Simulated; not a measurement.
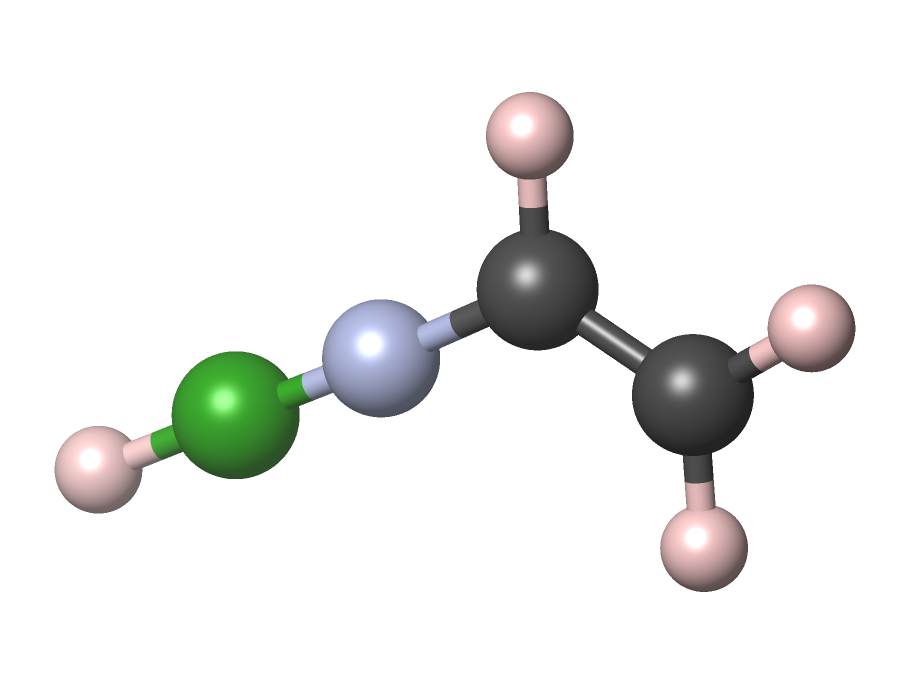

(Drawn from a calculation with the program.)

Ball-and-stick drawing of a structure. Every bond is drawn as one stick, whatever its order. Colours: boron green, nitrogen light blue, carbon dark grey, hydrogen pink.

> What is the molecular formula?

C₂H₄BN, 8 atoms: 2 carbon, 4 hydrogen, 1 boron and 1 nitrogen.

> Count the bonded pairs by element.

3 C–H, 1 B–N, 1 C–N, 1 B–H, 1 C–C. Sticks follow a distance rule.

> How many atoms are distinct by symmetry?

8: 1 B, 1 N, 1 C, 1 C, 1 H, 1 H, 1 H, 1 H.

> Give the symmetry (Schoenflies symbol).

Cs.

The PBE0-D4/def2-TZVP run behind this (8 atoms in its input) took 27 s (wall time) on 2 threads of Arm Neoverse N1. The host was shared, and the program was a development build.
